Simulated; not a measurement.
**Run report: SiNH3Cl2, single-point calculation**

SiNH3Cl2, multiplicity 3, SMILES N[SiH](Cl)Cl, computed with HF/cc-pVDZ, UHF.

The geometry is that of the parent species in another charge or spin state. The geometry comes from this level: PBE0-D4/def2-TZVP.

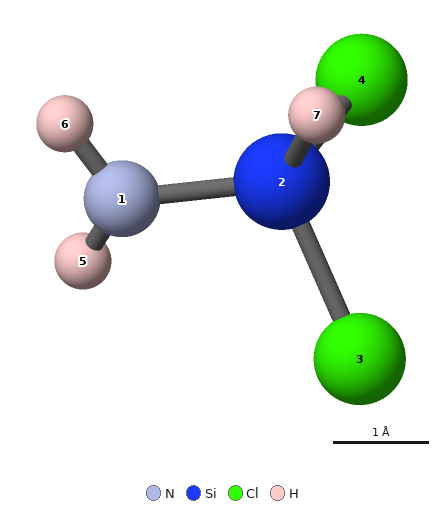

Fig. 1: The input geometry (ball-and-stick view, seen on its broad side; atoms are numbered from 1 in the order of the input). Bond lengths as drawn: Cl–Si 2.04 to 2.06 Å, H–N 1.01 Å, H–Si 1.47 Å and N–Si 1.69 Å.

The input:
```yaml
basis:
  gaussian: {orbitals: cc-pVDZ}
crystal:
  periodic: [false, false, false]
  atoms:
    - {symbol: "N", position_ang: [-0.051800, 1.099600, -0.066300]}
    - {symbol: Si, position_ang: [0.221700, -0.569500, -0.034800]}
    - {symbol: Cl, position_ang: [0.681000, -1.079600, 1.887200]}
    - {symbol: Cl, position_ang: [-1.383000, -1.725700, -0.595200]}
    - {symbol: H, position_ang: [-0.591000, 1.544900, 0.658900]}
    - {symbol: H, position_ang: [-0.138200, 1.580900, -0.947500]}
    - {symbol: H, position_ang: [1.322600, -0.918600, -0.947800]}
magnetization: {spin_polarized: true, initial_magnetization: 2}
hamiltonian: {xc: hf}
accuracy: high
output: {orbitals: {seedname: orbitals}}
```

Machine: 1 thread of Arm Neoverse V2, 24 GiB of memory available, shared host.

Command:
```bash
dft run molecule.yaml --threads 1 --pin off --max-ram 2610MiB --events-out events.jsonl --progress --plain --runs-dir runs
```

Output:
```
Functional definition: HF
  name "HF"
  exchange = exact_x
  correlation = 0
1922 factors; integrals over basis functions are off by at most 4.0e-9 eV
mean field evaluation 1: about -34391.9785 eV, gradient 1.7e1 eV
mean field evaluation 2: about -34391.9928 eV, gradient 1.7e1 eV
mean field evaluation 4: about -34395.0649 eV, gradient 4.1e0 eV
mean field evaluation 8: about -34395.8681 eV, gradient 3.7e-1 eV
mean field evaluation 16: about -34395.8786 eV, gradient 2.9e-8 eV
mean field evaluation 32: about -34393.3427 eV, gradient 7.4e0 eV
mean field evaluation 64: about -34394.7852 eV, gradient 6.3e0 eV
mean field evaluation 96: about -34391.2901 eV, gradient 1.2e1 eV
mean field evaluation 128: about -34393.0306 eV, gradient 4.1e0 eV
mean field -34395.87858591 eV, -1264.0252236682 hartree, gradient 6.4e-8 eV, S^2 2.007578; 1 other end points of the search recorded, 0 dependent functions left out
reference -34395.87858591 eV, -1264.0252236682 hartree; 30, 28 occupied and 53, 55 virtual orbitals, 1922 factors
Total energy: -34395.87858591 eV, -1264.0252236682 hartree
```

Key numbers:

| quantity | value |
| --- | --- |
| outcome | converged |
| total energy | −1264.025224 hartree |
| basis functions | 83 |
| ⟨S²⟩ | 2.008 |
| SCF solution under orbital rotations | stable |
| HOMO (either spin) | −3.14 eV |
| LUMO (either spin) | −0.76 eV |
| wall time | 11 s |
| peak memory | 0.34 GiB |
